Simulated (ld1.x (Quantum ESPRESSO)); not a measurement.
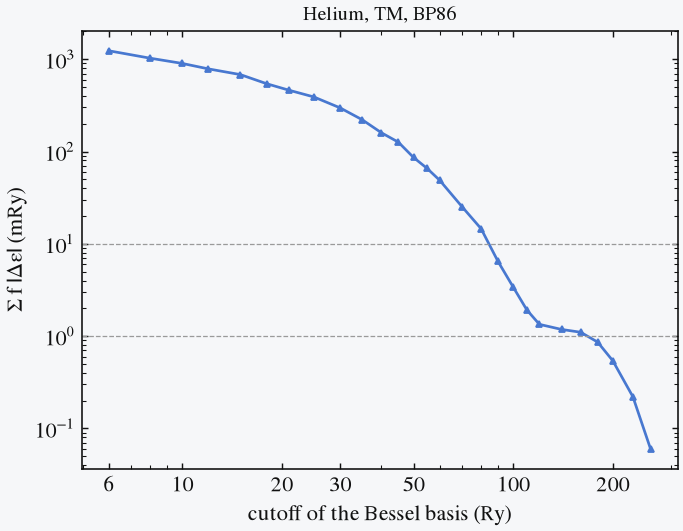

Figure 1. The pseudo-atom Hamiltonian at the reference potential is diagonalised in spherical Bessel functions (20 bohr box) up to the cutoff. Curve: occupation-weighted sum of the valence levels' distances from their values at 400 Ry.

- Error at 25 Ry: about 390 mRy.
- Cutoffs for 10 and 1 mRy in the occupation-weighted sum of levels: 90 Ry and 180 Ry, on the ladder of cutoffs that was run.

**Pseudopotential generation for He**

System: helium (He, Z = 2), core none, reference valence 1s2, valence charge 2.
Method: TM potential, BP86, non-relativistic, made with ld1.x (Quantum ESPRESSO) 7.5.

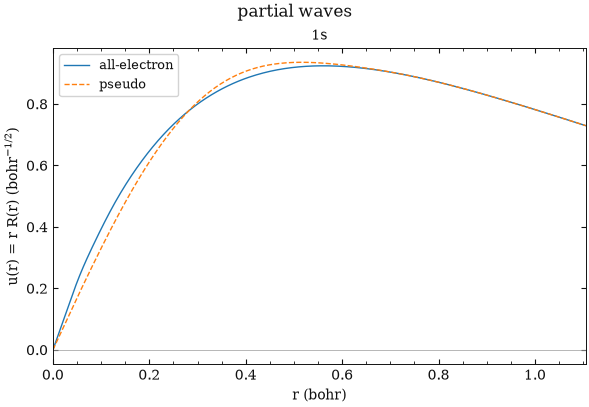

Figure 2. Pseudo-waves (dashed) against the all-electron radial functions (solid). Reference configuration 1s2.

- Matching radii: 1s at 0.80 bohr. The curves merge smoothly, so the plot gives these only roughly.
- Nodes of the pseudo-waves: 1s has no node.
- Cutoffs needed: 90 Ry (loose) and 180 Ry (tight), as the cutoffs, on a coarse ladder, from which the occupation-weighted sum of valence levels, in a spherical-Bessel basis at the reference potential, stays within 10 and 1 mRy of its value at 400 Ry.

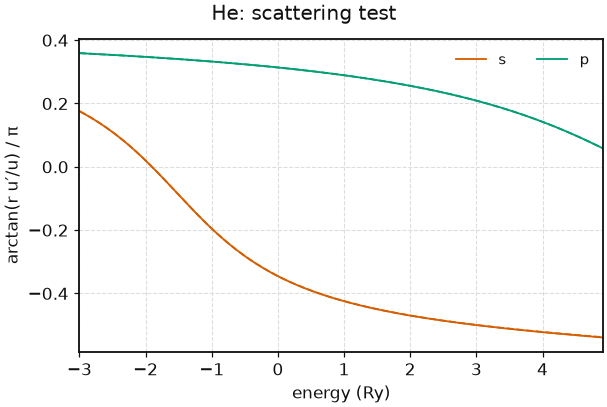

Figure 3. Unwrapped phase arctan(r u′/u) in units of π against energy, all-electron (solid) and pseudo (dashed); the pseudo phase is matched to the all-electron one at the reference energy. Here u = r R(r).

- Range over which the phases agree within 0.05 rad: s: over the whole range drawn; p: over the whole range drawn.
- Ghost states: the plot shows none: the two phases stay within 0.01 rad of each other in all channels drawn. The separate test gives: no ghost state below the valence levels in the s, p, d, f channels.

These pictures come from the run below.

### Input file
```
 &input
   title='He', zed=2., rel=0, dft='BP', iswitch=3,
   config='[He] 2p-2',
   nld=2, rlderiv=0.95, eminld=-3.0, emaxld=5.0, deld=0.02
 /
 &inputp
   pseudotype=2, tm=.true., lloc=-1, rcloc=0.34,
   nlcc=.false.,
   file_pseudopw='He.UPF', file_wfcaegen='ae.wfc', file_wfcncgen='nc.wfc', file_beta='beta', file_chi='chi'
 /
2
1S  1  0   2.00   0.00  0.80  0.80  0.0
2P  2  1  -2.00   0.45  0.85  0.85  0.0
 &test
   configts(1)='1s2'
 /
```

### Input of the test run
```
 &input
   title='He', zed=2., rel=0, dft='BP', iswitch=2,
   config='[He] 2p-2'
 /
 &test
   file_pseudo='He.UPF', nconf=3,
   configts(1)='1s2',
   configts(2)='1s1',
   configts(3)='1s1.5'
 /
```

Run as:
```bash
ld1.x < He.in > He.out
```

### Log
```
     Program LD1 v.7.5
     --------------------------- All-electron run ----------------------------

     He

     atomic number is  2.00
     dft =BP   lsd =0 sic =0 latt =0  beta=0.20 tr2=1.0E-14
     Exchange-correlation= BP
                           (   1   1   1   1   0   0   0)
     mesh = 985 r(mesh) = 100.16840 a.u. xmin = -7.00 dx = 0.01250
     1 Ry =  13.60569312 eV

     n l     nl                  e(Ry)          e(Ha)          e(eV)
     1 0     1S 1( 2.00)        -1.1678        -0.5839       -15.8890

     final scf error:  7.9E-15 reached in  30 iterations

     Etot =      -5.812810 Ry,      -2.906405 Ha,     -79.087310 eV

     Ekin =       5.723070 Ry,       2.861535 Ha,      77.866334 eV
     Encl =     -13.475253 Ry,      -6.737627 Ha,    -183.340164 eV
     Eh   =       4.062337 Ry,       2.031168 Ha,      55.270910 eV
     Exc  =      -2.122964 Ry,      -1.061482 Ha,     -28.884391 eV

     normalization and overlap integrals

     s(1S/1S) =  1.000000  <r> =   0.9424  <r2> =    1.2412  r(max) =   0.5595

     ------------------------ End of All-electron run ------------------------

     --------------------- Generating NC pseudopotential ---------------------

      Generating local potential from pseudized AE potential:
      Matching radius rcloc =   0.3400

      Local pseudo, rcloc= 0.344 Estimated cut-off energy=   194.68 Ry

      Wfc   1S  rcut= 0.804  Using Troullier-Martins method

      Wfc   2P  rcut= 0.845  Using Troullier-Martins method

     ------------------- End of pseudopotential generation -------------------

     --------------------------- All-electron run ----------------------------

     He

     atomic number is  2.00
     dft =BP   lsd =0 sic =0 latt =0  beta=0.20 tr2=1.0E-14
     Exchange-correlation= BP
                           (   1   1   1   1   0   0   0)
     mesh = 985 r(mesh) = 100.16840 a.u. xmin = -7.00 dx = 0.01250
     1 Ry =  13.60569312 eV

     n l     nl                  e(Ry)          e(Ha)          e(eV)
     1 0     1S 1( 2.00)        -1.1678        -0.5839       -15.8890

     final scf error:  7.9E-15 reached in  30 iterations

     Etot =      -5.812810 Ry,      -2.906405 Ha,     -79.087310 eV

     Ekin =       5.723070 Ry,       2.861535 Ha,      77.866334 eV
     Encl =     -13.475253 Ry,      -6.737627 Ha,    -183.340164 eV
     Eh   =       4.062337 Ry,       2.031168 Ha,      55.270910 eV
     Exc  =      -2.122964 Ry,      -1.061482 Ha,     -28.884391 eV

     normalization and overlap integrals

     s(1S/1S) =  1.000000  <r> =   0.9424  <r2> =    1.2412  r(max) =   0.5595

     ------------------------ End of All-electron run ------------------------

     Computing logarithmic derivative in   0.95182
     Computing logarithmic derivative in   0.95182
     Computing the partial wave expansion
     R is outside the sphere for l=    0 j= 0.00
     R is outside the sphere for l=    1 j= 0.00

     ---------------------- Testing the pseudopotential ----------------------

     He

     atomic number is  2.00   valence charge is  2.00
     dft =BP   lsd =0 sic =0 latt =0  beta=0.20 tr2=1.0E-14
     mesh = 985 r(mesh) = 100.16840 xmin = -7.00 dx = 0.01250

     n l     nl             e AE (Ry)        e PS (Ry)    De AE-PS (Ry)
     1 0     1S   1( 2.00)       -1.16782       -1.16782       -0.00000

     eps = 1.7E-15  iter =  4

     Etot =      -5.812810 Ry,      -2.906405 Ha,     -79.087310 eV
     Etotps =    -5.797027 Ry,      -2.898513 Ha,     -78.872570 eV

     Ekin =       5.405843 Ry,       2.702921 Ha,      73.550238 eV
     Encl =     -12.499402 Ry,      -6.249701 Ha,    -170.063034 eV
     Ehrt =       4.043739 Ry,       2.021869 Ha,      55.017869 eV
     Ecxc =      -2.106182 Ry,      -1.053091 Ha,     -28.656072 eV
     Epseu=      -0.641024 Ry,      -0.320512 Ha,      -8.721570 eV

     ---------------------- End of pseudopotential test ----------------------
```

### Output of the test run (extracts)
```
     ---------------------- Testing the pseudopotential ----------------------

     He

     atomic number is  2.00   valence charge is  2.00
     dft =BP   lsd =0 sic =0 latt =0  beta=0.20 tr2=1.0E-14
     mesh = 985 r(mesh) = 100.16840 xmin = -7.00 dx = 0.01250

     n l     nl             e AE (Ry)        e PS (Ry)    De AE-PS (Ry)
     1 0     1S   1( 2.00)       -1.16782       -1.16782       -0.00000

     eps = 2.9E-15  iter =  4

     Etot =      -5.812810 Ry,      -2.906405 Ha,     -79.087313 eV
     Etotps =    -5.797027 Ry,      -2.898513 Ha,     -78.872570 eV

     Ekin =       5.405843 Ry,       2.702921 Ha,      73.550238 eV
     Encl =     -12.499402 Ry,      -6.249701 Ha,    -170.063034 eV
     Ehrt =       4.043739 Ry,       2.021869 Ha,      55.017869 eV
     Ecxc =      -2.106182 Ry,      -1.053091 Ha,     -28.656072 eV
     Epseu=      -0.641024 Ry,      -0.320512 Ha,      -8.721570 eV

     ---------------------- End of pseudopotential test ----------------------

     ---------------------- Testing the pseudopotential ----------------------

     He

     atomic number is  2.00   valence charge is  2.00
     dft =BP   lsd =0 sic =0 latt =0  beta=0.20 tr2=1.0E-14
     mesh = 985 r(mesh) = 100.16840 xmin = -7.00 dx = 0.01250

     n l     nl             e AE (Ry)        e PS (Ry)    De AE-PS (Ry)
     1 0     1S   1( 1.00)       -2.88639       -2.88092       -0.00547  !

     eps = 2.7E-15  iter =  7

     Etot =      -3.821254 Ry,      -1.910627 Ha,     -51.990805 eV
     Etotps =    -3.807343 Ry,      -1.903672 Ha,     -51.801544 eV
     dEtot_ae =       1.991557 Ry
     dEtot_ps =       1.989684 Ry,   Delta E=       0.001873 Ry

     Ekin =       3.558116 Ry,       1.779058 Ha,      48.410639 eV
     Encl =      -7.124033 Ry,      -3.562016 Ha,     -96.927403 eV
     Ehrt =       1.195472 Ry,       0.597736 Ha,      16.265219 eV
     Ecxc =      -1.019207 Ry,      -0.509603 Ha,     -13.867013 eV
     Epseu=      -0.417692 Ry,      -0.208846 Ha,      -5.682986 eV

     ---------------------- End of pseudopotential test ----------------------

     ---------------------- Testing the pseudopotential ----------------------

     He

     atomic number is  2.00   valence charge is  2.00
     dft =BP   lsd =0 sic =0 latt =0  beta=0.20 tr2=1.0E-14
     mesh = 985 r(mesh) = 100.16840 xmin = -7.00 dx = 0.01250

     n l     nl             e AE (Ry)        e PS (Ry)    De AE-PS (Ry)
     1 0     1S   1( 1.50)       -1.97357       -1.97213       -0.00144

     eps = 4.7E-16  iter =  7

     Etot =      -5.032508 Ry,      -2.516254 Ha,     -68.470765 eV
     Etotps =    -5.017008 Ry,      -2.508504 Ha,     -68.259870 eV
     dEtot_ae =       0.780302 Ry
     dEtot_ps =       0.780019 Ry,   Delta E=       0.000283 Ry

     Ekin =       4.686060 Ry,       2.343030 Ha,      63.757095 eV
     Encl =     -10.054378 Ry,      -5.027189 Ha,    -136.796777 eV
     Ehrt =       2.489706 Ry,       1.244853 Ha,      33.874171 eV
     Ecxc =      -1.586027 Ry,      -0.793014 Ha,     -21.578999 eV
     Epseu=      -0.552369 Ry,      -0.276184 Ha,      -7.515360 eV

     ---------------------- End of pseudopotential test ----------------------
```

### Results in brief

- outcome: generated
- cutoffs needed: 90 Ry and 180 Ry (the cutoffs, on a coarse ladder, from which the occupation-weighted sum of valence levels, in a spherical-Bessel basis at the reference potential, stays within 10 and 1 mRy of its value at 400 Ry); ghost states and empty shells don't enter this sum
- ghost test: no ghost state below the valence levels in the s, p, d, f channels (spherical-Bessel basis up to 400 Ry, 20 bohr box)
- largest excitation error: +25 meV (all-electron minus pseudo) for 1s1, out of 2 test configurations
- range over which the phases arctan(r u′/u) at the test radius agree within 0.05 rad (a looser test near the poles than one of phase shifts): s: over the whole range computed; p: over the whole range computed
- hardware: 1 CPU thread, shared host

Timing: the calculation behind this needed 0.25 s (wall time) on one thread (processor not recorded).
